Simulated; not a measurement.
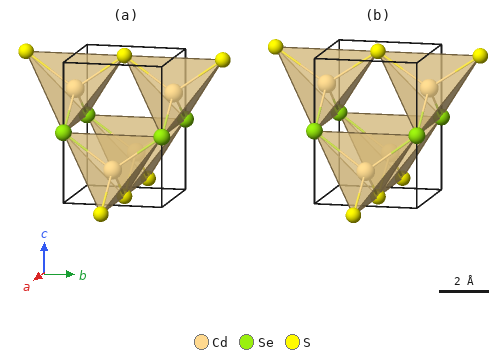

The structure of a crystal of Cd₂SeS (a generated structure, set up in P-4m2) (coarse preliminary run) before (left) and after (right) a relaxation, at one scale.

Style: polyhedral. Shown: the cell of the calculation, slightly off an axis.

These are results of DFT PBE, scalar-relativistic, plane waves, PAW, not measurements. Set-up: plane-wave cutoff 420 eV; k-point mesh 4 × 4 × 4; occupations gaussian; smearing width 0.1 eV; no spin polarisation; cell and atoms relaxed; force threshold 0.04 eV/Å; at most 70 steps.

**Summarise the run.**

The largest moves relative to the cell, 0.075 Å, are those of Cd atoms. S and Se stay in place. The volume changes by +11.9 %, with a = b 4.133 → 4.302 Å (+4.1 %), c 5.845 → 6.039 Å (+3.3 %). Some distances before and after: Cd–Se 2.531 → 2.671 Å, Cd–S 2.531 → 2.586 Å. Bond angles that change, for instance: Cd–S–Cd 109.5° → 112.6°, S–Cd–S 109.5° → 112.6°, Se–Cd–Se 109.5° → 107.3°. The space group stays P-4m2 (No. 115). The energy falls by 70.0 meV per atom in 2 accepted moves (3 points after the start). The largest force component goes from 0.75 to 0.015 eV/Å. The pressure goes from 7.13 to −0.15 GPa. At 1 point the geometry stayed and the basis and grid were re-selected for the new cell (energy shift of 0.5 meV per atom at most each time). Cost: 13 s on 1 thread of Intel(R) Xeon(R) 6975P-C (Granite Rapids) (shared host), peak memory 0.4 GiB.
